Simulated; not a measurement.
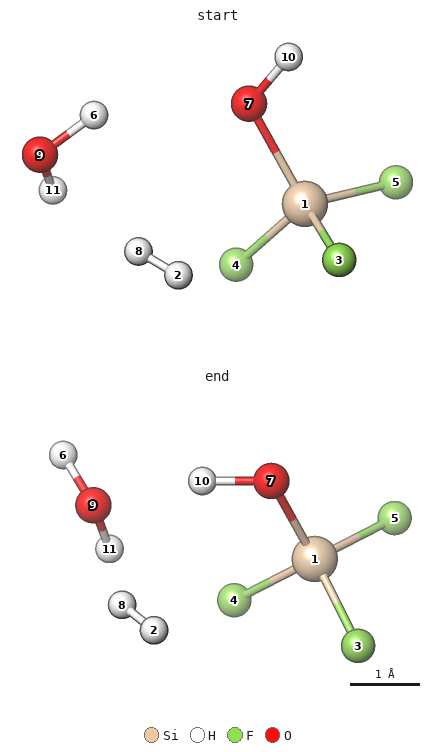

The structure of SiH$_{5}$O$_{2}$F$_{3}$ before (top) and after (bottom) a relaxation, at one scale.

A ball-and-stick model, seen at a tilt.

The run was meant to prepare an end point of a later path (reaction) calculation, from a guessed geometry; whether the relaxed structure still is that end point isn't judged here.

All numbers below come from RKS PBE-D4/def2-SVP.

Input file:
```yaml
crystal:
  periodic: [false, false, false]
  atoms:
    - { symbol: Si, position_ang: [-1.213466, -0.162353, -0.781531] }
    - { symbol: H, position_ang: [1.314587, -1.178899, -0.681635] }
    - { symbol: F, position_ang: [-0.560663, -0.794383, -2.110264] }
    - { symbol: F, position_ang: [-1.200376, -1.217828, 0.426976] }
    - { symbol: F, position_ang: [-2.744767, 0.178293, -1.157486] }
    - { symbol: H, position_ang: [1.178984, 0.897547, 1.340361] }
    - { symbol: O, position_ang: [-0.420996, 1.248482, -0.225627] }
    - { symbol: H, position_ang: [1.539321, -0.908469, -0.067598] }
    - { symbol: O, position_ang: [1.673012, 0.252013, 1.879673] }
    - { symbol: H, position_ang: [-0.520338, 2.01352, -0.821441] }
    - { symbol: H, position_ang: [0.954804, -0.328024, 2.198674] }
basis:
  gaussian: { orbitals: def2-SVP }
hamiltonian:
  xc: pbe
  dispersion: d4
relax:
  f_tol: 0.03
  max_steps: 50
```

Command:
```bash
dft run input.yaml --threads 2 --pin off --max-ram 3072MiB --backend cpu --events-out ev --progress --plain --runs-dir out
```

Summarise the run.

The relaxation stopped without meeting its thresholds, so the last structure isn't shown to be converged. It used up its limit of 50 steps. The largest move after the best rigid fit is that of H10, 1.56 Å. By element the largest moves are H 1.56 Å, F 0.82 Å, O 0.81 Å, Si 0.24 Å. Near-neighbour distances that change, for instance: Si1–O7 1.711 → 1.624 Å, H2–H8 0.708 → 0.780 Å, Si1–F4 1.605 → 1.641 Å, O7–H10 0.975 → 1.005 Å. Among the angles between lasting bonds that change: F3–Si1–F4 111.1° → 106.3°, F4–Si1–O7 107.1° → 109.7°, H6–O9–H11 101.6° → 103.9°. Among other motions, groups turn about Si1–O7 by about 175°. The energy falls by 0.547 eV in 44 accepted moves (49 points after the start). Largest force component: 2.3 eV/Å at the start, 0.36 eV/Å at the end. The line search rejected the trial steps at points 15, 18, 20, 31, 39 of the run, counted from 0. The forces were under the threshold at step 10 (counted from 0), but the run went on from there. Cost: 53 s on 2 threads of Intel(R) Xeon(R) 6975P-C (Granite Rapids) (shared host), peak memory 0.17 GiB.
